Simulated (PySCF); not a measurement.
**C5H4AlF3O3 (SMILES O=C(C1=C[O][AlH2-][O+]=C1)C(F)(F)F): density, localisation and related maps**

```yaml
atoms:
  - { symbol: O, position_ang: [1.8663, -1.7984, -0.5401] }
  - { symbol: C, position_ang: [1.5309, -0.7647, -0.0160] }
  - { symbol: C, position_ang: [0.1379, -0.3025, 0.0579] }
  - { symbol: C, position_ang: [-0.2569, 0.9329, 0.6167] }
  - { symbol: O, position_ang: [-1.4420, 1.3486, 0.6773] }
  - { symbol: Al, position_ang: [-3.0228, 0.5258, 0.0838] }
  - { symbol: O, position_ang: [-2.0703, -0.9818, -0.5141] }
  - { symbol: C, position_ang: [-0.8320, -1.1834, -0.4794] }
  - { symbol: C, position_ang: [2.6294, 0.1210, 0.6234] }
  - { symbol: F, position_ang: [2.3795, 0.3046, 1.9247] }
  - { symbol: F, position_ang: [2.6532, 1.3276, 0.0432] }
  - { symbol: F, position_ang: [3.8141, -0.4325, 0.4942] }
  - { symbol: H, position_ang: [0.5074, 1.6057, 1.0359] }
  - { symbol: H, position_ang: [-3.8848, 0.1162, 1.3459] }
  - { symbol: H, position_ang: [-3.5609, 1.3125, -1.1796] }
  - { symbol: H, position_ang: [-0.4609, -2.1326, -0.9006] }
```

Geometry: PBE0-D3(BJ)/def2-SVP.

Method: PySCF 2.14.0, PBE0/pcSseg-1, SCF density, gas phase, non-relativistic.

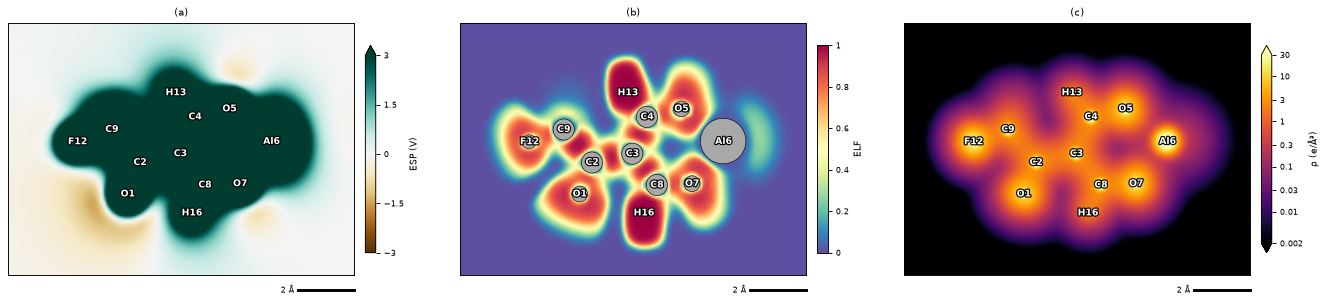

Figure 1. (a) molecular electrostatic potential; (b) electron localisation function; (c) electron density on the plane of atoms O5, C4 and H13. Grey discs cover the atomic cores in the ELF map.

Question: What do the fields say about this system?

Answer: The plane passes through O, C, Al, F and H nuclei.
C–O (1.21 Å): the density is about 3.3 e/Å³ at the midpoint; the ELF peaks at about 0.85 between the atoms: a short, multiple covalent bond.
C–F (1.31 Å): ρ at the midpoint is about 2.5 e/Å³; the ELF peaks at about 0.85 between the atoms; a polar covalent bond.
C–C (1.41 Å): the density is about 2 e/Å³ at the midpoint; the ELF peaks at about 0.95 between the atoms, as expected for a covalent bond.
Al–O (1.88 Å): ρ is about 0.56 e/Å³ halfway; the ELF peaks at about 0.90 in the valence shell of O, 0.6 Å from its nucleus, and is about 0.50 at the midpoint.
C–H (1.10 Å): the density is about 2.1 e/Å³ at the midpoint; the ELF climbs to about 1 towards the hydrogen, as it does in any bond to H (a covalent bond by its length).
The ELF also peaks beside O1, O7, F12 and O5, away from the bonds: lone-pair regions.
In this plane, outside the dense part of the molecule, the potential is most negative (−1.5 V) near O1.

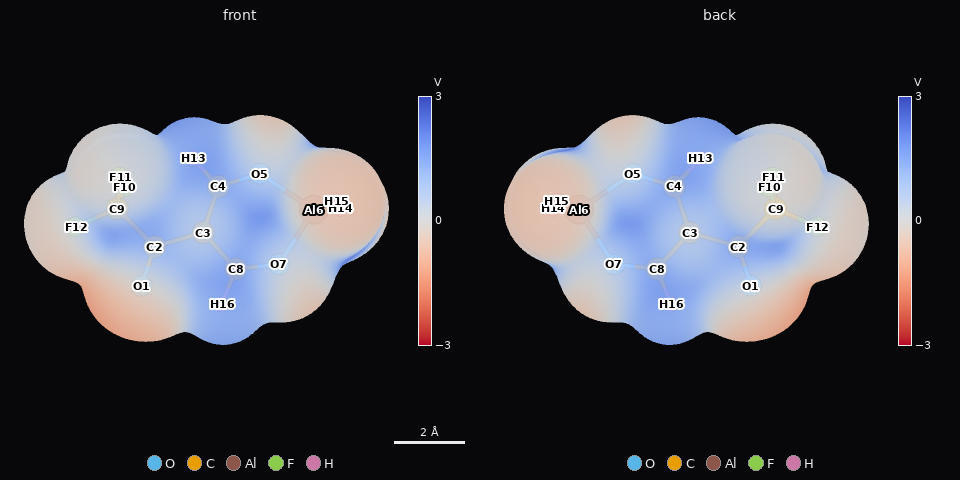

Figure 2. The molecular electrostatic potential painted on the density surface at 0.002 e/bohr³, seen from the front and from behind; red is negative and blue positive.

Question: Where is the surface potential most negative and most positive?

Answer: The most negative region (about −1.2 V, or −28 kcal/mol for a unit charge) lies over O1, the most positive (about +2.0 V, or +46 kcal/mol for a unit charge) over Al6. O1 is a likely acceptor of a hydrogen bond.

The PBE0/pcSseg-1 NMR shielding run behind this (16 atoms in its input) needed 51 s of wall time on one thread of Arm Neoverse V2, with a peak memory of 1.2 GiB. The host was shared with other jobs.
